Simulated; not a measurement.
## Geometry relaxation, with input and output: TiF$_{4}$

The run: geometry relaxation of TiF$_{4}$, SMILES [F][Ti]([F])([F])[F]. Method and program: B3LYP/6-31G*, RKS.

The geometry comes from this level: PBE0-D4/def2-TZVP. Figures and captions count atoms from 1; the log counts them from 0 in places.

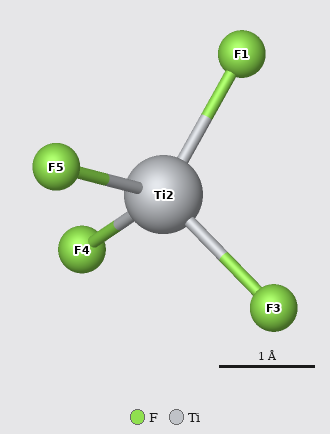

**Figure 1.** The input geometry (ball-and-stick view, seen at a tilt; atoms are numbered from 1 in the order of the input). Sticks mark near contacts.

Input:
```yaml
crystal:
  periodic: [false, false, false]
  atoms:
    - {symbol: F, position_ang: [0.175050, -0.756690, 1.556510]}
    - {symbol: Ti, position_ang: [-0.000010, 0.000040, 0.000020]}
    - {symbol: F, position_ang: [-1.250130, 1.207040, 0.079520]}
    - {symbol: F, position_ang: [-0.427660, -1.200750, -1.183680]}
    - {symbol: F, position_ang: [1.502740, 0.750380, -0.452370]}
basis:
  gaussian:
    orbitals: "6-31G*"
hamiltonian:
  xc: {name: B3LYP}
relax:
  f_tol: 0.002
output:
  orbitals: {seedname: orbitals}
```

Machine: 1 thread of Arm Neoverse V2, 24 GiB of memory available, shared host.

Launch command:
```bash
dft run run.yaml --threads 1 --pin off --max-ram 3480MiB --events-out events.jsonl --progress --plain --runs-dir runs
```

What the program printed:
```
The last accepted step is kept in runs//last_step.txt (removed where the run ends without a failure and the disk answers)
Functional definition: B3LYP
  name "B3LYP"
  parameter a0 = 0.2
  parameter ax = 0.72
  parameter ac = 0.81
  exchange = (1 - a0 - ax)*slater_x + ax*b88_x + a0*exact_x
  correlation = (1 - ac)*vwn_rpa_c + ac*lyp_c
971 factors; integrals over basis functions are off by at most 1.6e-4 eV
mean field evaluation 1: about -33978.9296 eV, gradient 7.8e1 eV
mean field evaluation 2: about -33720.2620 eV, gradient 4.5e2 eV
mean field evaluation 4: about -33988.9129 eV, gradient 1.3e1 eV
mean field evaluation 8: about -33989.2525 eV, gradient 2.3e-1 eV
mean field -33989.25256975 eV, -1249.0819931954 hartree, gradient 8.3e-5 eV, S^2 0.000000; 0 other end points of the search recorded, 0 dependent functions left out
the calculation of the forces begins
reference -33989.25287448 eV, -1249.0820043941 hartree; 29, 29 occupied and 67, 67 virtual orbitals, 971 factors
relax step   1: F+E_penalty+E_count = -33989.25256975 eV  Δ(F+E_penalty+E_count) = +0.000e0 eV  max|allowed force component| = 7.760e-2 eV/Å  Δτ_max = 0.0000 Å  (24 SCF iters, accepted)
these checks for a lower state are left out or cut short: starts, cluster_reference, orbital_swaps, neighbouring_geometries, increment
971 factors; integrals over basis functions are off by at most 1.6e-4 eV
mean field evaluation 16: about -33989.2529 eV, gradient 1.3e-1 eV
mean field -33989.25292797 eV, -1249.0820063599 hartree, gradient 6.0e-5 eV, S^2 0.000000; 0 other end points of the search recorded, 0 dependent functions left out
the calculation of the forces begins
reference -33989.25323273 eV, -1249.0820175594 hartree; 29, 29 occupied and 67, 67 virtual orbitals, 971 factors
relax step   2: F+E_penalty+E_count = -33989.25292797 eV  Δ(F+E_penalty+E_count) = -3.582e-4 eV  max|allowed force component| = 2.336e-2 eV/Å  Δτ_max = 0.0016 Å  (18 SCF iters, accepted)
these checks for a lower state are left out or cut short: starts, cluster_reference, orbital_swaps, neighbouring_geometries, increment
971 factors; integrals over basis functions are off by at most 1.6e-4 eV
mean field -33989.25296433 eV, -1249.0820076958 hartree, gradient 1.9e-5 eV, S^2 0.000000; 0 other end points of the search recorded, 0 dependent functions left out
the calculation of the forces begins
reference -33989.25326909 eV, -1249.0820188956 hartree; 29, 29 occupied and 67, 67 virtual orbitals, 971 factors
relax step   3: F+E_penalty+E_count = -33989.25296433 eV  Δ(F+E_penalty+E_count) = -3.635e-5 eV  max|allowed force component| = 9.256e-5 eV/Å  Δτ_max = 0.0007 Å  (19 SCF iters, accepted)
971 factors; integrals over basis functions are off by at most 1.6e-4 eV
mean field evaluation 32: about -33989.2529 eV, gradient 2.2e-1 eV
```

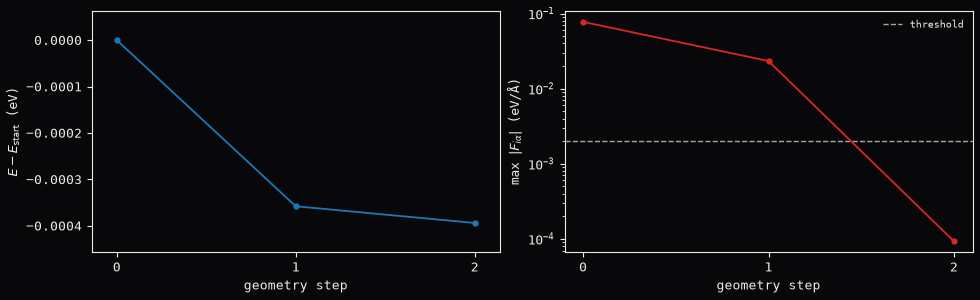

**Figure 2.** Progress of the relaxation, step by step (the first geometry is step 0 here and step 1 in the log). The atoms keep their places after the best rigid fit (all moves are under 0.005 Å). Over 2 geometry steps the energy falls by next to nothing (0.0 eV). The largest force component goes from 0.078 to under 0.0001 eV/Å.

```
mean field -33989.25296433 eV, -1249.0820076958 hartree, gradient 1.9e-5 eV, S^2 0.000000; 1 other end points of the search recorded, 0 dependent functions left out
the calculation of the forces begins
reference -33989.25326909 eV, -1249.0820188956 hartree; 29, 29 occupied and 67, 67 virtual orbitals, 971 factors
Total energy: -33989.25326909 eV, -1249.0820188956 hartree
Atom 0 at     0.174878    -0.755709     1.554469 Å, force     0.000052    -0.000041     0.000059 eV/Å
Atom 1 at    -0.000004     0.000009     0.000003 Å, force    -0.000000    -0.000020    -0.000009 eV/Å
Atom 2 at    -1.248462     1.205461     0.079351 Å, force    -0.000027     0.000048    -0.000048 eV/Å
Atom 3 at    -0.427198    -1.199208    -1.182130 Å, force    -0.000093    -0.000072    -0.000046 eV/Å
Atom 4 at     1.500776     0.749468    -0.451693 Å, force     0.000068     0.000084     0.000045 eV/Å
Dipole moment:    -0.000002     0.000007     0.000004 e Å
```

Trajectory as extended XYZ (Å, eV, eV/Å), 3 frames, from step=1 to step=3:
```
5
Properties=species:S:1:pos:R:3:forces:R:3 step=1 energy=-33989.25257
F     0.1751   -0.7567    1.5565   -0.0085   0.0377  -0.0776
Ti    0.0000    0.0000    0.0000   -0.0001  -0.0003  -0.0001
F    -1.2501    1.2070    0.0795    0.0625  -0.0602  -0.0042
F    -0.4277   -1.2007   -1.1837    0.0210   0.0598   0.0590
F     1.5027    0.7504   -0.4524   -0.0748  -0.0370   0.0228
5
Properties=species:S:1:pos:R:3:forces:R:3 step=2 energy=-33989.25293
F     0.1749   -0.7560    1.5551   -0.0025   0.0114  -0.0234
Ti    0.0000    0.0000    0.0000   -0.0001  -0.0001   0.0000
F    -1.2490    1.2059    0.0794    0.0189  -0.0181  -0.0013
F    -0.4273   -1.1997   -1.1826    0.0062   0.0180   0.0178
F     1.5014    0.7497   -0.4519   -0.0225  -0.0111   0.0069
5
Properties=species:S:1:pos:R:3:forces:R:3 step=3 energy=-33989.25296
F     0.1749   -0.7557    1.5545    0.0001   0.0000   0.0001
Ti    0.0000    0.0000    0.0000    0.0000   0.0000   0.0000
F    -1.2485    1.2055    0.0794    0.0000   0.0000   0.0000
F    -0.4272   -1.1992   -1.1821   -0.0001  -0.0001   0.0000
F     1.5008    0.7495   -0.4517    0.0001   0.0001   0.0000
```

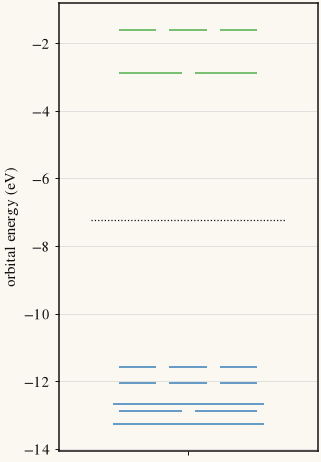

**Figure 3.** Orbital energies near the frontier; the dotted line parts filled from empty levels, and levels within 0.02 eV of each other stand side by side. Highest filled −11.57 eV, lowest empty −2.88 eV, 8.69 eV apart.

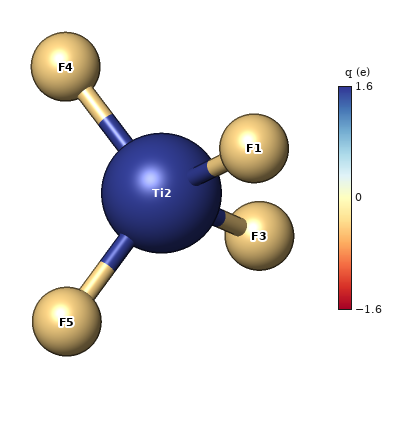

**Figure 4.** Mulliken charges, as the colour of each atom (ball-and-stick view, seen at a tilt; atoms are numbered from 1 in the order of the input; Mulliken charges depend strongly on the basis). By element: F −0.38 and Ti +1.54 e.

Results in brief:

```tsv
quantity	value
outcome	converged
total energy	−1249.082019 hartree
basis functions	96
largest force	0.000 eV/Å
SCF solution under orbital rotations	stable
HOMO	−11.57 eV
LUMO	−2.88 eV
dipole moment	0.00 D
wall time	17 s
peak memory	0.2 GiB
```
